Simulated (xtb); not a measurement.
# WH2SO3 (SMILES [O]=[W]([OH])([OH])=[S]) at 3 levels

Wanted: a comparison of 3 runs (GFN-FF, GFN2-xTB, GFN1-xTB) of WH2SO3. 

The results are computed with xtb 6.7.1.

3 further runs of the same task are left out: 3 set aside as unsound or not needed.

### 1 The molecule

The species is WH2SO3 (7 atoms), meant as a singlet with charge 0. SMILES: `[O]=[W]([OH])([OH])=[S]`. The shape comes from GFN2-xTB, which is rough for such elements, and wasn't checked as a minimum. This is one conformer, not always the lowest.

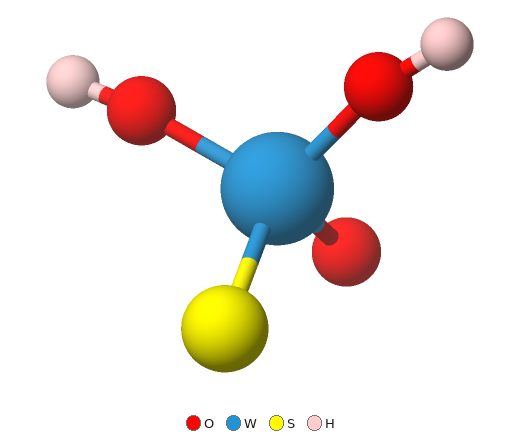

The structure, seen from a chosen angle (oxygen red, tungsten blue, sulfur yellow, hydrogen pink).

### 2 Energy and gradient at GFN-FF (run 1)

File struc.xyz:

```xyz
7
start
O     -1.37299    -1.37662     0.30459
W     -0.37417    -0.03936     0.09120
O      1.00989    -0.05736     1.32013
O      0.27536     0.03009    -1.64007
S     -1.56414     1.76877     0.43662
H      1.58754    -0.24106     2.07493
H      0.43852    -0.08446    -2.58740
```

Started as:

```sh
$ xtb struc.xyz --gfnff --grad > xtb.out
```

The log of the run:

```text
* xtb version 6.7.1
[...]
         ::                     SUMMARY                     ::
         :::::::::::::::::::::::::::::::::::::::::::::::::::::
         :: total energy              -0.793814143434 Eh    ::
         :: gradient norm              0.046168747102 Eh/a0 ::
         ::.................................................::
         :: bond energy               -0.569326244831 Eh    ::
         :: angle energy               0.000237310057 Eh    ::
         :: torsion energy             0.003916846109 Eh    ::
         :: repulsion energy           0.053657512469 Eh    ::
         :: electrostat energy        -0.279094464318 Eh    ::
         :: dispersion energy         -0.003250514610 Eh    ::
         :: HB energy                  0.000000000000 Eh    ::
         :: XB energy                  0.000000000000 Eh    ::
         :: bonded atm energy          0.000045411689 Eh    ::
         :: external energy            0.000000000000 Eh    ::
         :: add. restraining           0.000000000000 Eh    ::
         :: total charge              -0.000000000000 e     ::
[...]
molecular dipole:
                 x           y           z       tot (Debye)
 q only:        0.811       0.791      -0.181       2.917
           -------------------------------------------------
          | TOTAL ENERGY               -0.793814143434 Eh   |
          | GRADIENT NORM               0.046168747102 Eh/α |
           -------------------------------------------------
########################################################################
[WARNING] Runtime exception occurred
-1- gfnff_setup: Could not read topology file.
########################################################################
[...]
```

Standard error:

```text
normal termination of xtb
```

Run time: 0.031 s. Hardware: 1 thread of AMD EPYC 7R43 (Zen 3), shared host.

### 3 Energy and forces at GFN2-xTB (run 2)

File .CHRG:

```
0
```

File .UHF:

```
0
```

File struc.tmol:

```
$coord
     -2.594575071850     -2.601434777682      0.575591680300  o
     -0.707078824051     -0.074379620265      0.172343022566  w
      1.908415515998     -0.108394690509      2.494684148902  o
      0.520354985677      0.056861859090     -3.099283125215  o
     -2.955796220572      3.342490877454      0.825092220534  s
      3.000015811888     -0.455537379602      3.921049427770  h
      0.828682700171     -0.159606268486     -4.889477374857  h
$end
```

Started as:

```sh
$ xtb struc.tmol --gfn2 --json --grad | tee out.txt
```

The log of the run (excerpt; [...] marks lines left out):

```text
* xtb version 6.7.1
[...]
          :  # basis functions                  34          :
[...]
          :  # electrons                        32          :
[...]
          :  Hamiltonian                  GFN2-xTB          :
[...]
          :  net charge                          0          :
          :  unpaired electrons                  0          :
[...]
   *** convergence criteria satisfied after 26 iterations ***
[...]
         ::                     SUMMARY                     ::
         :::::::::::::::::::::::::::::::::::::::::::::::::::::
         :: total energy             -18.993605830080 Eh    ::
         :: gradient norm              0.000531884236 Eh/a0 ::
         :: HOMO-LUMO gap              3.180445449270 eV    ::
         ::.................................................::
         :: SCC energy               -19.075253602655 Eh    ::
         :: -> isotropic ES           -0.014477788524 Eh    ::
         :: -> anisotropic ES          0.001280394953 Eh    ::
         :: -> anisotropic XC         -0.000112699232 Eh    ::
         :: -> dispersion             -0.005118709532 Eh    ::
         :: repulsion energy           0.081647772575 Eh    ::
         :: add. restraining           0.000000000000 Eh    ::
         :: total charge               0.000000000000 e     ::
         :::::::::::::::::::::::::::::::::::::::::::::::::::::
[...]
        16        2.0000           -0.3681988             -10.0192 (HOMO)
        17                         -0.2513196              -6.8388 (LUMO)
[...]
molecular dipole:
                 x           y           z       tot (Debye)
 q only:        1.946      -0.277      -0.493
   full:        3.139      -1.037      -0.813       8.653
molecular quadrupole (traceless):
[...]
          | TOTAL ENERGY              -18.993605830080 Eh   |
          | GRADIENT NORM               0.000531884236 Eh/α |
          | HOMO-LUMO GAP               3.180445449270 eV   |
           -------------------------------------------------
[...]
```

Standard error:

```text
normal termination of xtb
```

It took 0.047 s on 1 thread of AMD EPYC 7R43 (Zen 3), shared host.

### 4 Energy and forces at GFN1-xTB (run 3)

File xtb.inp:

```
$chrg 0
$spin 0
$end
```

File mol.xyz:

```xyz
7

O     -1.37299000    -1.37662000     0.30459000
W     -0.37417000    -0.03936000     0.09120000
O      1.00989000    -0.05736000     1.32013000
O      0.27536000     0.03009000    -1.64007000
S     -1.56414000     1.76877000     0.43662000
H      1.58754000    -0.24106000     2.07493000
H      0.43852000    -0.08446000    -2.58740000
```

Started as:

```sh
$ xtb -I xtb.inp --json --gfn1 --grad -- mol.xyz | tee out.txt
```

The log of the run:

```text
* xtb version 6.7.1
[...]
[WARNING] Please study the warnings concerning your input carefully
-1- prog_main_parseArguments: The use of '--gfn1' is discouraged, please use '--gfn 1' next time
########################################################################
[...]
          :  # basis functions                  36          :
[...]
          :  # electrons                        32          :
[...]
          :  Hamiltonian                  GFN1-xTB          :
[...]
          :  net charge                          0          :
          :  unpaired electrons                  0          :
[...]
   *** convergence criteria satisfied after 10 iterations ***
[...]
         ::                     SUMMARY                     ::
         :::::::::::::::::::::::::::::::::::::::::::::::::::::
         :: total energy             -21.329455078110 Eh    ::
         :: gradient norm              0.062400719458 Eh/a0 ::
         :: HOMO-LUMO gap              4.074663681533 eV    ::
         ::.................................................::
         :: SCC energy               -21.450730738496 Eh    ::
         :: -> electrostatic           0.230464609214 Eh    ::
         :: repulsion energy           0.123737349002 Eh    ::
         :: dispersion energy         -0.002461688616 Eh    ::
         :: halogen bond corr.         0.000000000000 Eh    ::
         :: add. restraining           0.000000000000 Eh    ::
         :: total charge               0.000000000000 e     ::
         :::::::::::::::::::::::::::::::::::::::::::::::::::::
[...]
        16        2.0000           -0.3765951             -10.2477 (HOMO)
        17                         -0.2268539              -6.1730 (LUMO)
[...]
     #   Z sym  total        # sym  WBO       # sym  WBO       # sym  WBO
 ---------------------------------------------------------------------------
     1   8 O    2.113 --     2 W    1.903     5 S    0.116
     2  74 W    6.004 --     5 S    2.062     1 O    1.903     3 O    0.991
                             4 O    0.991
     3   8 O    1.939 --     2 W    0.991     6 H    0.820
     4   8 O    1.939 --     2 W    0.991     7 H    0.820
     5  16 S    2.307 --     2 W    2.062     1 O    0.116
     6   1 H    0.860 --     3 O    0.820
     7   1 H    0.860 --     4 O    0.820
 ---------------------------------------------------------------------------
[...]
          | TOTAL ENERGY              -21.329455078110 Eh   |
          | GRADIENT NORM               0.062400719458 Eh/α |
          | HOMO-LUMO GAP               4.074663681533 eV   |
           -------------------------------------------------
[...]
```

Standard error:

```text
normal termination of xtb
```

Wall time 0.048 s (1 thread of AMD EPYC 7R43 (Zen 3), shared host).

### 5 The series

```csv
run,level,energy (Eh),dipole moment (D),dispersion energy (kJ/mol),largest force (eV/Å),wall time
1,GFN-FF,-0.793814,2.92,-8.53,1.619,0.031 s
2,GFN2-xTB,-18.993606,8.65,-13.44,0.015,0.047 s
3,GFN1-xTB,-21.329455,7.07,-6.46,2.352,0.048 s
```

### 6 What came out

```
                       quantity         value
            run 3: total energy  -21.32946 Eh
           run 3: dipole moment        7.07 D
             run 3: HOMO energy     -10.25 eV
             run 3: LUMO energy      -6.17 eV
           run 3: HOMO–LUMO gap       4.07 eV
       run 3: dispersion energy  -6.46 kJ/mol
run 3: largest force on an atom    2.352 eV/Å
```

In words: The dipole moment (its size) runs from 2.92 D (GFN-FF) to 8.65 D (GFN2-xTB). Force-field and semi-empirical energies have zeros of their own, so their totals don't compare. All runs together took 0.13 s, the longest 0.048 s.
